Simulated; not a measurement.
# Layer-resolved density of states of Ti₂NO₂ MXene bilayer

The density of states of Ti₂NO₂ MXene bilayer, projected onto the atoms of each layer (PBE-D3(BJ), 18 × 18 k-points in the plane). Symbols along the top name the layers, the dashed line is the Fermi level. The brightest or darkest 1 % of values share one colour.

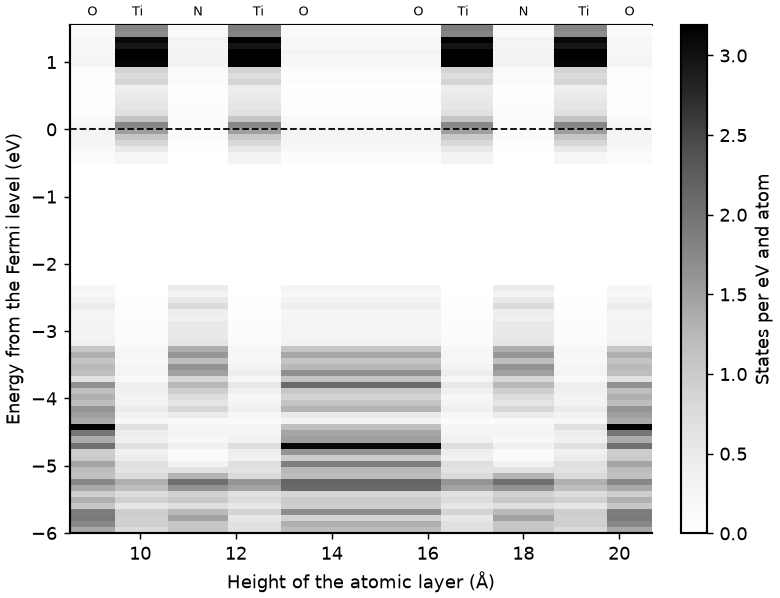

Within 1 eV of the Fermi level the Ti layers at 9.9, 12.5, 16.7 and 19.3 Å have the most states, 0.72 per eV and atom, and the N layers at 11.2 and 18.0 Å the fewest, 0.08. Only some of the empty bands were computed, so the map stops below the last of them and may lack states near its top. Whether such a sheet can be made isn't tested here.

Cost of the run (SCF, bands and DOS, PBE-D3(BJ), Ti2NO2, 10 atoms, k-mesh 18×18×1, cutoff 420 eV): 31 s of wall time on 4 threads of Intel Xeon Platinum 8488C (Sapphire Rapids), shared host.
